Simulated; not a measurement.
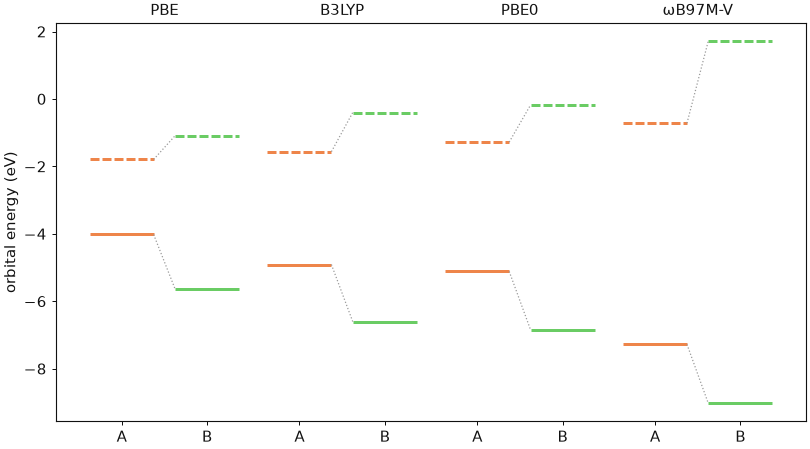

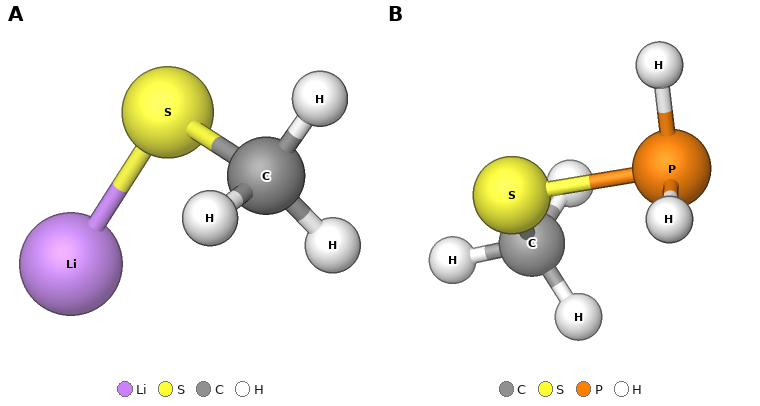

One change: A, CH₃LiS (SMILES [Li][S]C), becomes B, CH₅PS (SMILES CSP). Li on S is replaced by PH₂. HOMO (solid) and LUMO (dashed) computed in def2-TZVPP at PBE0-D4/def2-TZVP geometries, both minima by their frequencies, gas phase. Empty levels above zero depend strongly on the basis.

Q: What does the change do to HOMO and LUMO?

A: PBE: the HOMO falls by 1.61 eV, the LUMO rises by 0.70 eV, and the separation goes from 2.23 to 4.53 eV. B3LYP: the HOMO falls by 1.69 eV, the LUMO rises by 1.16 eV, and the separation goes from 3.35 to 6.20 eV. PBE0: the HOMO falls by 1.73 eV, the LUMO rises by 1.10 eV, and the separation goes from 3.83 to 6.66 eV. ωB97M-V: the HOMO falls by 1.75 eV, the LUMO rises by 2.44 eV, and the separation goes from 6.56 to 10.75 eV.

Q: Do the functionals agree on the effect?

A: They agree on the direction for both levels; the HOMO shift lies between −1.75 and −1.61 eV and the LUMO shift between 0.70 and 2.44 eV, while the separations themselves differ by up to 6.2 eV between functionals.
